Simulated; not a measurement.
## Electronic structure of CH3BClMg (charge −1) in real space

| atom | x (Å) | y (Å) | z (Å) |
| --- | --- | --- | --- |
| C | -2.0276 | 2.0900 | 2.3564 |
| B | -1.4935 | 1.0756 | 1.4413 |
| Cl | 0.1024 | 0.1935 | 1.8099 |
| Mg | -3.2416 | 0.6419 | 3.9853 |
| H | -2.0388 | 0.6304 | 0.4460 |
| H | -1.4464 | 2.5227 | 3.1922 |
| H | -2.9322 | 2.6722 | 2.0987 |

Geometry: PBE-D3(BJ)/def2-SVPD.

These are results of an electronic-structure code, isolated molecule in a Gaussian basis; Kohn-Sham density functional theory, functional PBE0, not measurements.

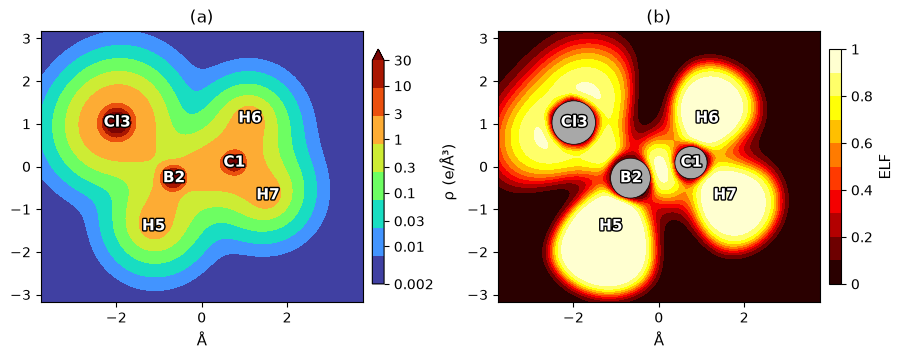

Figure 1. (a) total electron density; (b) ELF on the plane of atoms Cl3, B2 and H5. Grey discs cover the atomic cores in the ELF map.

**Read the bonding off the picture.**

The section cuts through C, B, Cl and H sites.
C–B (1.47 Å): the density is about 1.6 e/Å³ at the midpoint; the ELF peaks at about 0.95 between the atoms; a covalent bond.
B–Cl (1.86 Å): ρ at the midpoint is about 1.1 e/Å³; the ELF peaks at about 0.90 between the atoms; a polar covalent bond.
C–H (1.11 Å): the density is about 1.9 e/Å³ at the midpoint; the ELF climbs to about 1 towards the hydrogen, as it does in any bond to H: a covalent bond by its length.
B–H (1.22 Å): ρ at the midpoint is about 1.2 e/Å³; the ELF climbs to about 1 towards the hydrogen (an ordinary covalent bond to hydrogen).
The ELF also peaks beside Cl3, away from the bonds: lone-pair regions.

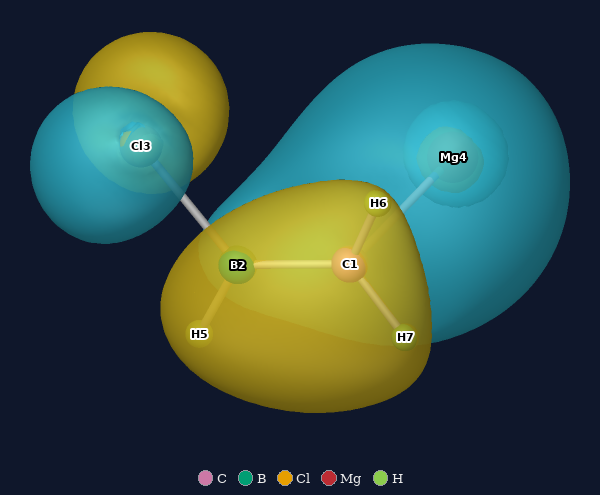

Figure 2. The HOMO−1 at ±0.06 Å⁻³ᐟ² (yellow and cyan are the two phases), seen across its widest extent.

**Where does this orbital lie, and at what energy?**

By Hirshfeld shares it lies mainly on C1 (about 40 %), Mg4 (about 25 %), B2 (about 15 %) and Cl3 (about 10 %). Its energy is −2.83 eV.

Timing: the run behind this (7 atoms in its input) took 4.8 s (wall time) on 2 threads of Arm Neoverse V1. Launch command: `dft run input.yaml --threads 2 --pin off --max-ram 4350MiB --events-out events.jsonl --progress --plain --runs-dir runs`. The host was shared, so the time is rough. The program was a development build.
